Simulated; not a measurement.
**GeTe (SMILES [Ge][Te]) at HF/STO-3G**

What is the energy change on altering one bond length of GeTe at HF/STO-3G? 

The results are computed with an electronic-structure code.

## Step 1: The system as given

GeTe has 2 atoms, charge 0, and is taken as a singlet. As SMILES, `[Ge][Te]`. Geometry: the measured bond length.

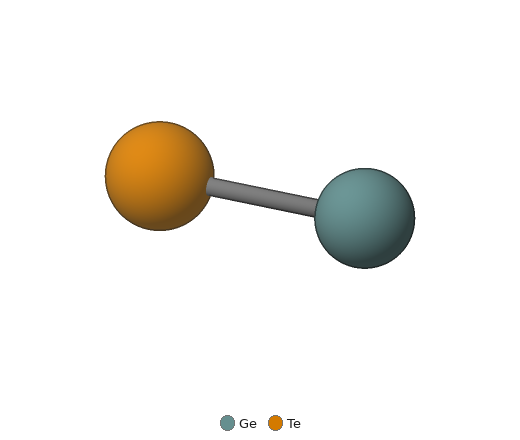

The structure, seen from a chosen angle (germanium teal, tellurium orange).

## Step 2: The energy at HF/STO-3G

Input file molecule.yaml:

```yaml
crystal:
  periodic: [false, false, false]
  atoms:
    - {symbol: Ge, position_ang: [0.000000, 0.000000, 0.000000]}
    - {symbol: Te, position_ang: [0.000000, 0.000000, 2.340165]}
basis:
  gaussian: {orbitals: STO-3G}
hamiltonian: {xc: hf}
accuracy: high
```

Command:

```console
$ dft run molecule.yaml --threads 1 --pin off --max-ram 2610MiB --events-out events.jsonl --progress --plain --runs-dir runs
```

The log of the run:

```text
Warning: RAYON_NUM_THREADS=1 ignored (pool sized by the plan → 1); use --threads N
Functional definition: HF
  name "HF"
  exchange = exact_x
  correlation = 0
564 factors; integrals over basis functions are off by at most 4.8e-9 eV
mean field evaluation 1: about -233984.9647 eV, gradient 1.9e1 eV
mean field evaluation 2: about -233984.9964 eV, gradient 1.9e1 eV
mean field evaluation 4: about -233987.6497 eV, gradient 1.0e0 eV
mean field evaluation 8: about -233987.6554 eV, gradient 1.8e-2 eV
mean field -233987.65539560 eV, -8598.8877332591 hartree, gradient 2.2e-8 eV, S^2 0.000000; 0 other end points of the search recorded, 0 dependent functions left out
reference -233987.65539560 eV, -8598.8877332591 hartree; 42, 42 occupied and 3, 3 virtual orbitals, 564 factors
Total energy: -233987.65539560 eV, -8598.8877332591 hartree
```

Run time: 0.64 s. Hardware: 1 thread of Arm Neoverse V1, shared host; peak memory 0.094 GiB.

## Step 3: The distorted shape, same level

Input file in.yaml:

```yaml
crystal:
  periodic: [false, false, false]
  atoms:
    - {symbol: Ge, position_ang: [0.000000, 0.000000, -0.585035]}
    - {symbol: Te, position_ang: [0.000000, 0.000000, 2.340165]}
basis:
  gaussian:
    orbitals: STO-3G
hamiltonian:
  xc: hf
accuracy: high
```

Command:

```console
$ dft run in.yaml --threads 1 --pin off --max-ram 2610MiB --events-out events.jsonl --progress --plain --runs-dir runs
```

The log of the run:

```text
Warning: RAYON_NUM_THREADS=1 ignored (pool sized by the plan → 1); use --threads N
Functional definition: HF
  name "HF"
  exchange = exact_x
  correlation = 0
546 factors; integrals over basis functions are off by at most 5.3e-9 eV
mean field evaluation 1: about -233977.4848 eV, gradient 2.3e1 eV
mean field evaluation 2: about -233977.5185 eV, gradient 2.3e1 eV
mean field evaluation 4: about -233984.3413 eV, gradient 4.5e0 eV
mean field evaluation 8: about -233984.5633 eV, gradient 5.6e-2 eV
mean field evaluation 16: about -233977.9542 eV, gradient 1.7e1 eV
mean field evaluation 32: about -233927.7281 eV, gradient 8.3e1 eV
mean field -233984.55698485 eV, -8598.7738687641 hartree, gradient 1.7e-8 eV, S^2 0.000000; 0 other end points of the search recorded, 0 dependent functions left out
reference -233984.55698485 eV, -8598.7738687641 hartree; 42, 42 occupied and 3, 3 virtual orbitals, 546 factors
Total energy: -233984.55698485 eV, -8598.7738687641 hartree
```

Wall time 0.74 s (1 thread of Arm Neoverse V1, shared host); peak memory 0.093 GiB.

## Step 4: Summary of results

At HF/STO-3G:

| quantity | value |
| --- | --- |
| first shape: total energy | -8598.88773 Eh |
| distorted shape: total energy | -8598.77387 Eh |
| energy change with the Ge1–Te2 bond stretched from 2.340 to 2.925 Å | 3.098 eV |

What this shows: With the Ge1–Te2 bond stretched from 2.340 to 2.925 Å the energy rises by 3.10 eV (71 kcal/mol). The first shape isn't relaxed at this level, so the change isn't measured from a minimum. The minimal basis adds a large error of its own. Relativity is left out (first shape) although the molecule holds a heavy atom. Relativity is left out (distorted shape) although the molecule holds a heavy atom.
